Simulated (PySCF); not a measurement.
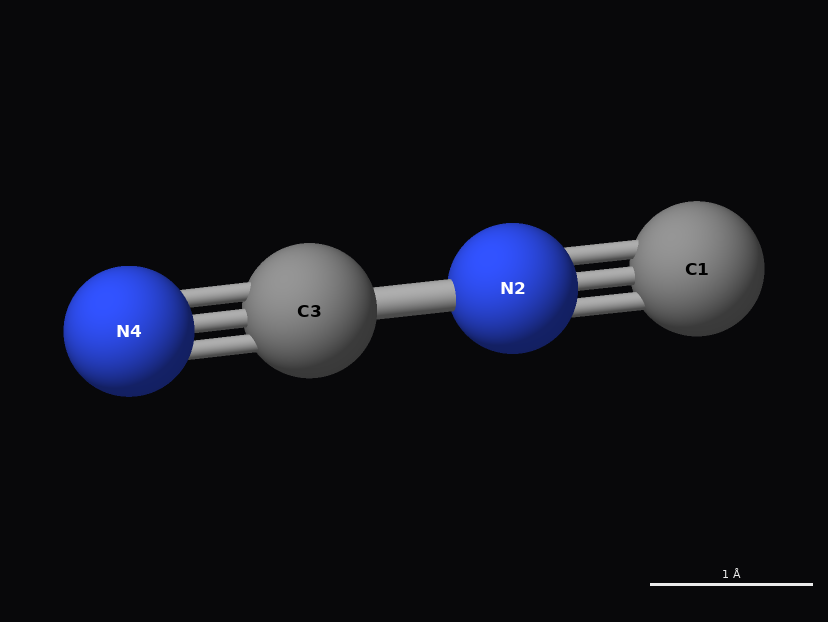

Numbered structure. Computed geometry: PBE0-D3(BJ)/def2-SVP optimisation. No frequency run is at hand to confirm it as a minimum.

Which atoms are bonded, and how long are the bonds?

| bond | length (Å) | order |
| --- | --- | --- |
| C1–N2 | 1.185 | triple |
| N2–C3 | 1.306 | single |
| C3–N4 | 1.160 | triple |

Cost: the PBE0-D3(BJ)/def2-SVP geometry optimisation behind this (4 atoms in its input) needed 4.8 s of wall time on one thread (processor not recorded).
